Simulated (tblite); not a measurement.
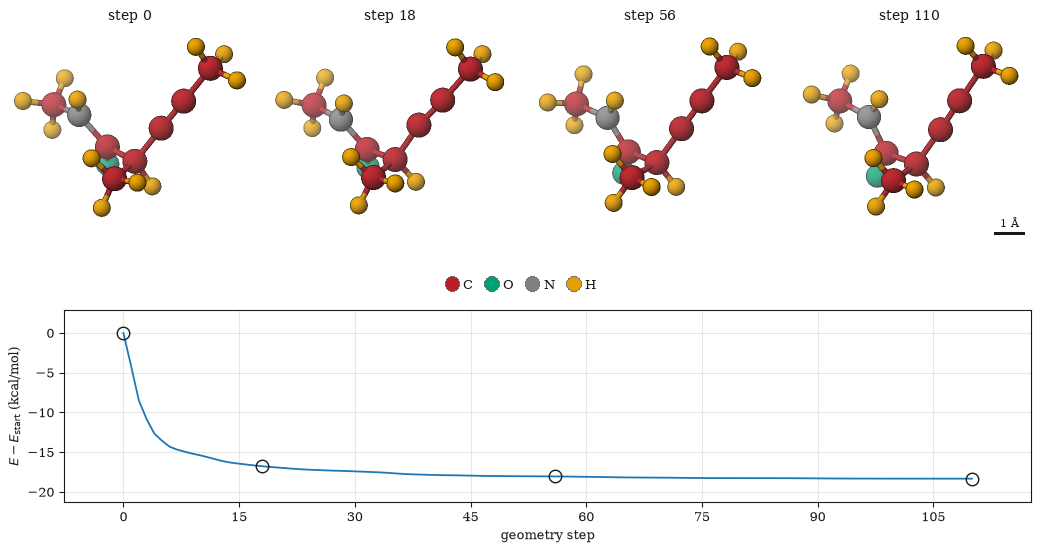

Frames of a relaxation of C7H11NO, marked on the history of the run. Style: ball-and-stick. Shown at a tilt.

These are results of GFN2-xTB geometry optimisation, gas phase in tblite 0.8.0, not measurements. 

Describe the path.

The largest move after the best rigid fit is that of an H atom, 0.77 Å. Largest moves by element: H 0.77 Å, O 0.55 Å, N 0.34 Å, C 0.28 Å. Near-neighbour distances that change, for instance: C–N 1.431 → 1.349 Å, C–C 1.459 → 1.534 Å, C–O 1.272 → 1.212 Å, C–H 1.138 → 1.090 Å. Bond angles that change, for instance: C–C–N 125.7° → 113.6°, O–C–N 115.7° → 123.8°, C–C–C 114.2° → 108.6°. Among other motions, groups turn about C–C by about 20°. Over 110 geometry steps the energy falls by 18.3 kcal/mol. Cost: 0.6 s on 1 thread of Arm Neoverse V2, with other jobs on the host. From step 0 to 18: an H atom moves most (0.27 Å), energy −16.8 kcal/mol. From step 18 to 56: an H atom moves most (0.39 Å), energy −1.28 kcal/mol. From step 56 to 110: an H atom moves most (0.30 Å), energy −0.28 kcal/mol.

| step | E − E(0), kcal/mol |
| --- | --- |
| 0 | 0.00 |
| 1 | -4.18 |
| 2 | -8.48 |
| 3 | -10.82 |
| 4 | -12.64 |
| 5 | -13.56 |
| 6 | -14.31 |
| 7 | -14.69 |
| 8 | -14.94 |
| 9 | -15.19 |
| 10 | -15.40 |
| 15 | -16.44 |
| 21 | -17.01 |
| 26 | -17.28 |
| 31 | -17.45 |
| 36 | -17.71 |
| 42 | -17.89 |
| 47 | -17.99 |
| 52 | -18.02 |
| 57 | -18.06 |
| 63 | -18.14 |
| 68 | -18.19 |
| 73 | -18.23 |
| 78 | -18.26 |
| 84 | -18.27 |
| 89 | -18.29 |
| 94 | -18.31 |
| 99 | -18.32 |
| 105 | -18.33 |
| 110 | -18.33 |
